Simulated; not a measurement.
# C2H7BFOSb: rotation by 120° about the C3–B4 bond, part 3 of 4

How high is the barrier for the rotation by 120° about the C3–B4 bond? Relax the two ends, then run a nudged elastic band between them. SMILES of the start: FCCB[O][SbH2].

RKS PBE0/def2-SVP. The steps go on from the part before.

## Step 8: The band again, with other settings

crystal.atoms is end A as relaxed above, and neb.final_atoms is end B, turned to lie on A. With 2 inner images the band has 4 in all. The start path is listed, through a guess of the saddle.

Contents of input.yaml:

```yaml
crystal:
  periodic: [false, false, false]
  atoms:
    - { symbol: F, position_ang: [-0.550162, -1.871854, -1.365577] }
    - { symbol: C, position_ang: [0.657165, -1.623393, -0.746755] }
    - { symbol: C, position_ang: [0.418447, -1.216774, 0.688265] }
    - { symbol: B, position_ang: [-0.384398, 0.134165, 0.869622] }
    - { symbol: O, position_ang: [-0.341369, 1.054272, -0.110929] }
    - { symbol: Sb, position_ang: [-1.332733, 2.821837, 0.015647] }
    - { symbol: H, position_ang: [1.166687, -0.817958, -1.301883] }
    - { symbol: H, position_ang: [1.266306, -2.541298, -0.821015] }
    - { symbol: H, position_ang: [1.39266, -1.068145, 1.194707] }
    - { symbol: H, position_ang: [-0.071831, -2.035957, 1.241286] }
    - { symbol: H, position_ang: [-0.993048, 0.361341, 1.908013] }
    - { symbol: H, position_ang: [0.113544, 3.748966, 0.134284] }
    - { symbol: H, position_ang: [-1.320869, 3.019998, -1.690866] }
basis:
  gaussian: { orbitals: def2-SVP }
hamiltonian:
  xc: pbe0
neb:
  order_check: false
  images: 2
  f_tol: 0.05
  max_iterations: 60
  climbing: false
  final_atoms:
    - { symbol: F, position_ang: [-0.24807344, -2.03517758, -1.50089444] }
    - { symbol: C, position_ang: [0.65967633, -2.09814566, -0.46224383] }
    - { symbol: C, position_ang: [0.32511511, -1.04804386, 0.57144015] }
    - { symbol: B, position_ang: [0.25469959, 0.40300991, -0.05061914] }
    - { symbol: O, position_ang: [-0.71581034, 1.24898625, 0.33625842] }
    - { symbol: Sb, position_ang: [-0.86622865, 3.13183372, -0.41135884] }
    - { symbol: H, position_ang: [1.66723275, -1.93125226, -0.88277564] }
    - { symbol: H, position_ang: [0.6256391, -3.12074438, -0.04783342] }
    - { symbol: H, position_ang: [1.12470603, -1.04053755, 1.33694908] }
    - { symbol: H, position_ang: [-0.61299993, -1.29418157, 1.09482727] }
    - { symbol: H, position_ang: [1.10224379, 0.75491827, -0.86280188] }
    - { symbol: H, position_ang: [-2.57705196, 3.13366873, -0.24729117] }
    - { symbol: H, position_ang: [-0.71874938, 3.86086599, 1.14114244] }
  initial_path:
    images:
      - { positions_ang: [[-0.550162, -1.871854, -1.365577], [0.657165, -1.623393, -0.746755], [0.418447, -1.216774, 0.688265], [-0.384398, 0.134165, 0.869622], [-0.341369, 1.054272, -0.110929], [-1.332733, 2.821837, 0.015647], [1.166687, -0.817958, -1.301883], [1.266306, -2.541298, -0.821015], [1.39266, -1.068145, 1.194707], [-0.071831, -2.035957, 1.241286], [-0.993048, 0.361341, 1.908013], [0.113544, 3.748966, 0.134284], [-1.320869, 3.019998, -1.690866]] }
      - { positions_ang: [[-0.35246072, -2.5585652, -0.362426], [0.65039548, -1.86860892, -0.49549209], [0.45173834, -0.82640484, 0.42236287], [-0.68191746, 0.08101488, 0.25440844], [-0.71976089, 1.22576862, -0.58495622], [-1.13949624, 2.77102239, 0.43178321], [0.77339006, -1.53374359, -1.41621564], [1.55256225, -2.43973466, -0.38301021], [1.34429695, -0.29988897, 0.38277647], [0.37238826, -1.16450384, 1.36002003], [-1.61762672, -0.22339696, 0.75492318], [0.5174715, 3.09675654, 0.60661209], [-1.13058182, 3.70548456, -0.95598712]] }
      - { positions_ang: [[-0.25176453, -2.6130064, -0.40753181], [0.65123259, -2.02685981, -0.40065504], [0.42062771, -0.77016146, 0.38342125], [-0.46888493, 0.17062985, -0.05233861], [-0.84457467, 1.29067337, -0.43589374], [-0.98399479, 2.87435463, 0.28944793], [0.94023865, -1.90484168, -1.27651319], [1.33900662, -2.63288345, -0.12528302], [1.25497896, -0.29068649, 0.43019049], [0.19199861, -0.91724536, 1.31120045], [-0.91919612, -0.09220454, -0.16868178], [-0.37939382, 2.89165745, 0.47942036], [-0.92987528, 3.98577389, -0.01198431]] }
      - { positions_ang: [[-0.24807344, -2.03517758, -1.50089444], [0.65967633, -2.09814566, -0.46224383], [0.32511511, -1.04804386, 0.57144015], [0.25469959, 0.40300991, -0.05061914], [-0.71581034, 1.24898625, 0.33625842], [-0.86622865, 3.13183372, -0.41135884], [1.66723275, -1.93125226, -0.88277564], [0.6256391, -3.12074438, -0.04783342], [1.12470603, -1.04053755, 1.33694908], [-0.61299993, -1.29418157, 1.09482727], [1.10224379, 0.75491827, -0.86280188], [-2.57705196, 3.13366873, -0.24729117], [-0.71874938, 3.86086599, 1.14114244]] }
```

The run is started by

```sh
> dft run input.yaml --threads 2 --pin off --max-ram 3072MiB --backend cpu --events-out ev --progress --plain --runs-dir out
```

What it wrote, cut to the lines that bear on the results:

```text
Warning: RAYON_NUM_THREADS=2 ignored (pool sized by the plan → 2); use --threads N
[...]
Functional definition: PBE0
[...]
1523 factors; integrals over basis functions are off by at most 3.6e-4 eV
[...]
mean field -14152.68219385 eV, -520.1014775913 hartree, gradient 1.5e-5 eV, S^2 0.000000; 0 other end points of the search recorded, 0 dependent functions left out
[...]
reference -14152.68222441 eV, -520.1014787145 hartree; 32, 32 occupied and 99, 99 virtual orbitals, 1523 factors
[...]
Atom 9 at     0.130727    -0.460197     1.287040 Å, force    -0.010726     0.021711    -0.000702 eV/Å
Atom 10 at    -0.830743    -0.368363    -1.836435 Å, force     0.010351     0.003083    -0.022816 eV/Å
Atom 11 at     0.512340     2.697532     1.232773 Å, force     0.040894    -0.041624    -0.021226 eV/Å
Atom 12 at    -1.124473     3.954068    -0.048291 Å, force    -0.020184     0.008885     0.039555 eV/Å
Dipole moment:     0.313397     0.531353     0.446460 e Å
this run last wrote the band of iteration 32 to <dir>
```

Run time: 9 min. Hardware: 2 threads of Arm Neoverse N1, shared host; peak memory 0.39 GiB.

## Step 9: Images and barrier

The 2 inner images lie between the fixed ends 0 and 3. Energy is taken from image 0, and the path length is the program's own coordinate along the band.

```tsv
image	path (Å)	energy (eV)	dihedral C2–C3–B4–O5 (°)	band force (eV/Å)
0	0.000	0.0000	-26	-
1	3.873	0.0470	-149	0.048
2	7.746	0.0907	165	0.048
3	11.622	-0.0144	139	-
```

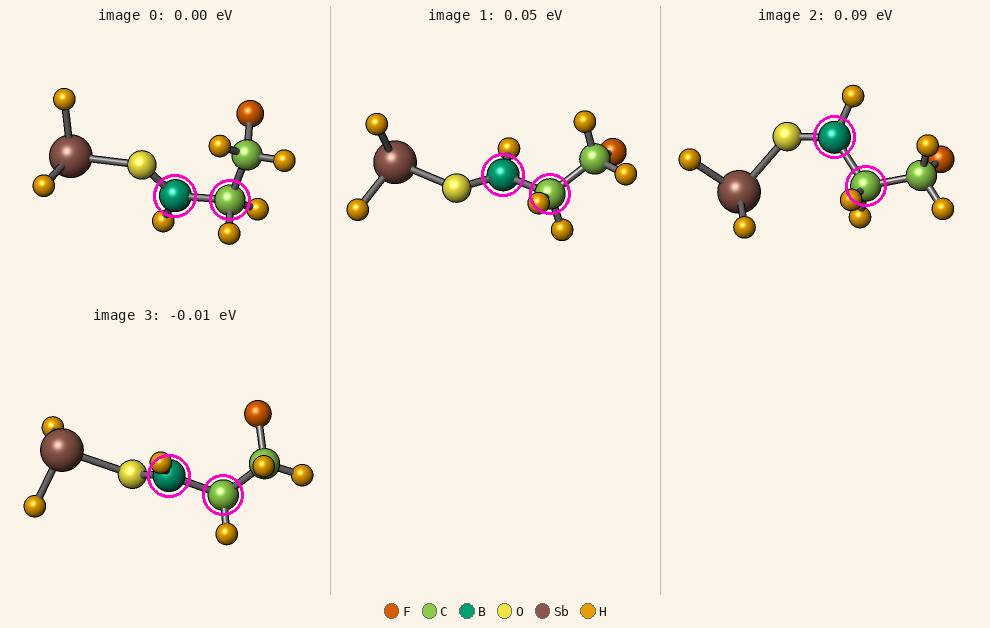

The images of the last band, seen from a chosen angle. Ringed: C3, B4. Sticks join atoms closer than a bonding distance in each image.

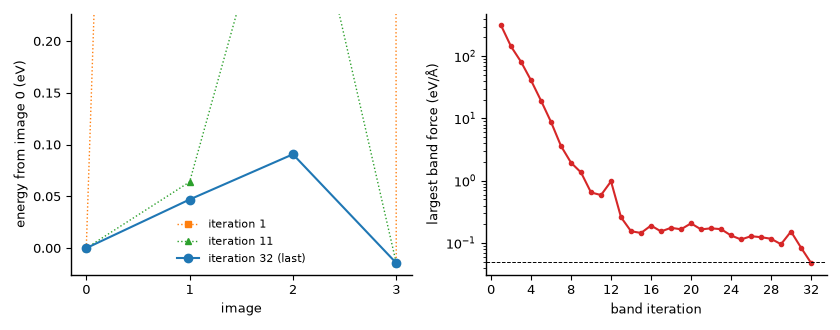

Left: energy of each image for early iterations and the last one (lines only join the points; early values far above the last band run off the scale). Right: the largest band force by iteration, with the threshold dashed.

(Continued in part 4 of 4.)
